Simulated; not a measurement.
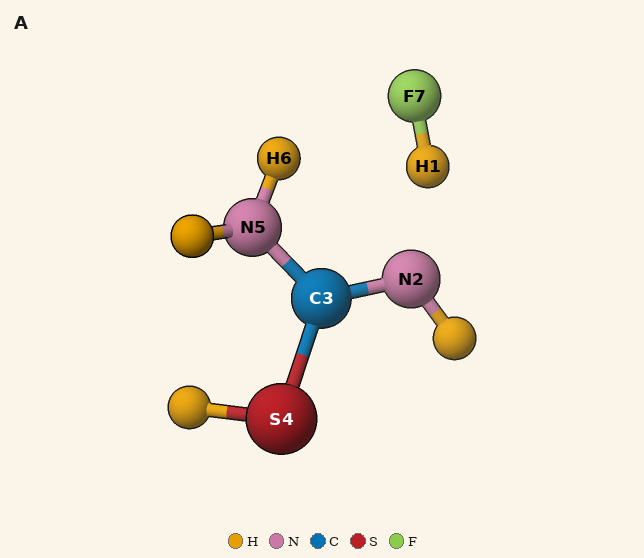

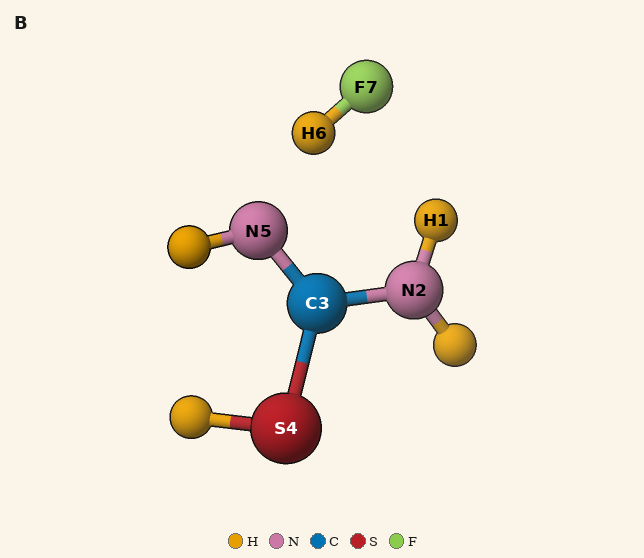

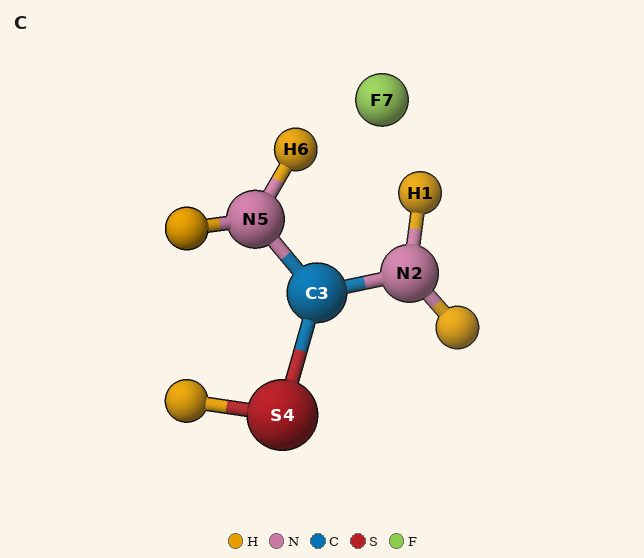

Three stationary points along one reaction path, in mixed order. Sticks follow a distance rule, so a partial bond may show as a full stick or not at all. The species is neutral and a spin singlet. Geometries: PBE0-D4/def2-TZVP; all other levels are single points on them, and energies count from the start as drawn. Program: an electronic-structure code. In CBS estimates cores are frozen, and CCSD(T) − MP2 is taken in the smaller basis.

Which panel shows the transition state?

Answer. C.

Which bonds form and which break from B to A?

Answer. Formed: H1–F7, N5–H6; broken: H1–N2, H6–F7. At the saddle point H1···F7 is 1.38 Å, N5···H6 is 1.11 Å, H1···N2 is 1.11 Å, H6···F7 is 1.38 Å.

Give the electronic barrier and the reaction energy from B to A in kcal/mol (no zero-point energy) with CCSD(T)/CBS (MP2 limit from def2-TZVPP and def2-QZVPP plus CCSD(T) − MP2).

```tsv
level	barrier	reaction energy
CCSD(T)/CBS (MP2 limit from def2-TZVPP and def2-QZVPP plus CCSD(T) − MP2)	9.2	0.0
```
